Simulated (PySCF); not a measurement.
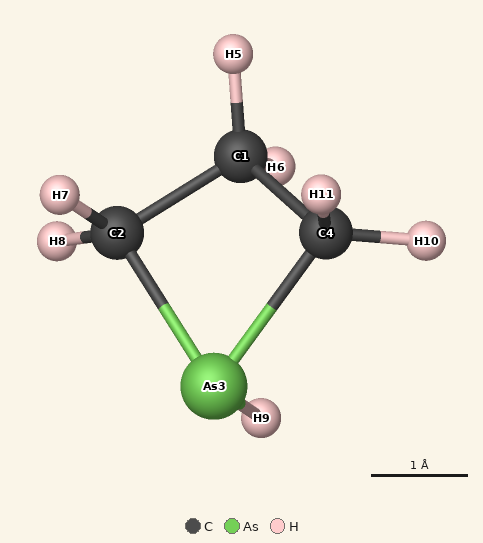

Fig. 1: The input geometry (ball-and-stick view, seen at a tilt; atoms are numbered from 1 in the order of the input). Bond lengths as drawn: As–C 2.00 Å, As–H 1.51 Å, C–C 1.53 Å and C–H 1.09 Å.

## C3H7As: excited-state calculation

System: C3H7As, SMILES C1C[AsH]C1.
Method: TDA (PBE0)/ma-def2-SVP, RKS (PySCF 2.14.0).

The geometry comes from this level: GFN2-xTB.

Input file (job.py)
```python
from pyscf import gto, dft, tdscf

mol = gto.M(
    atom='''
C     -0.439494    -1.240567    -0.856537
C     -2.035670     0.510793     0.805590
As     1.030713     2.335342     2.026164
C      1.893203     0.451834    -1.125143
H     -1.321901    -1.814855    -2.634505
H      0.049851    -2.949258     0.191902
H     -3.193921     1.779196    -0.338015
H     -3.244924    -0.425925     2.185336
H      1.834376     0.178390     3.728127
H      3.701161    -0.530068    -1.226867
H      1.726605     1.705138    -2.756033
''',
    verbose=3,
    basis='ma-def2-svp',
    unit='bohr',
    max_memory=1860,
)

myscf = dft.RKS(mol)
myscf.xc = 'pbe0'
myscf.conv_tol = 1e-10
myscf.grids.level = 4
myscf.kernel()
if not myscf.converged:
    myscf = myscf.newton().run(myscf.mo_coeff, myscf.mo_occ)

etot = myscf.e_tot
print(f'total energy: {etot:.8f} hartree')

td = myscf.TDA()
td.nstates = 3
td.kernel()
td.analyze()
roots = td.e * 27.211386
osc = td.oscillator_strength()
print('state   eV      nm      f')
for i, (w, f) in enumerate(zip(roots, osc), 1):
    print('%3d %9.4f %8.1f %9.5f' % (i, w, 1239.842 / w, f))
```

Hardware: 1 thread of Arm Neoverse V1, 24 GiB of memory available, shared host.

Command:
```bash
OMP_NUM_THREADS=1 python job.py
```

What the program printed
```
converged SCF energy = -2353.58844487837
total energy: -2353.58844488 hartree
Excitation energies (eV)
[5.53953873 5.872728   6.44288351]

** Singlet excitation energies and oscillator strengths **
state   eV      nm      f
  1    5.5395    223.8   0.07404
  2    5.8727    211.1   0.05852
  3    6.4429    192.4   0.06605
```

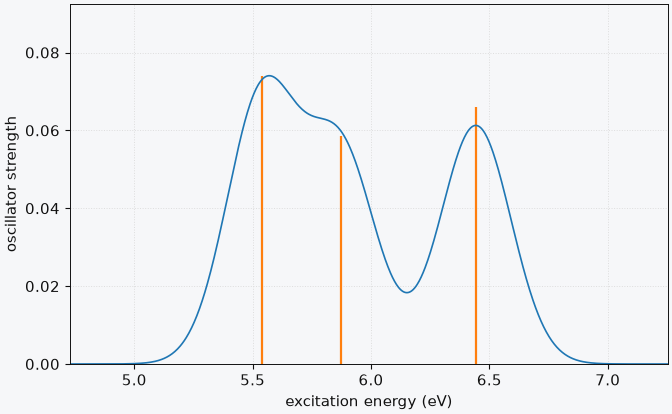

Fig. 2: Computed excitations as sticks (degenerate states added up, dark ones marked on the axis), with a Gaussian envelope of 0.35 eV full width at half maximum, scaled to the tallest. Of the 3 states the lowest lies at 5.54 eV (f = 0.074); the strongest line is at 5.54 eV, or 224 nm (f = 0.074).

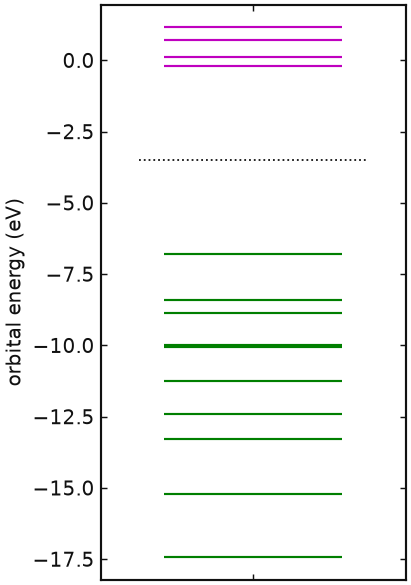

Fig. 3: Orbital energies near the frontier; the dotted line parts filled from empty levels, and levels within 0.02 eV of each other stand side by side. Highest filled −6.81 eV, lowest empty −0.21 eV, 6.60 eV apart.

Results in brief

- outcome: converged
- total energy: −2353.588445 hartree
- basis functions: 104
- HOMO: −6.81 eV
- LUMO: −0.21 eV
- dipole moment: 1.13 D
- lowest excitation: 5.54 eV
- wall time: 2.7 min
- peak memory: 0.76 GiB
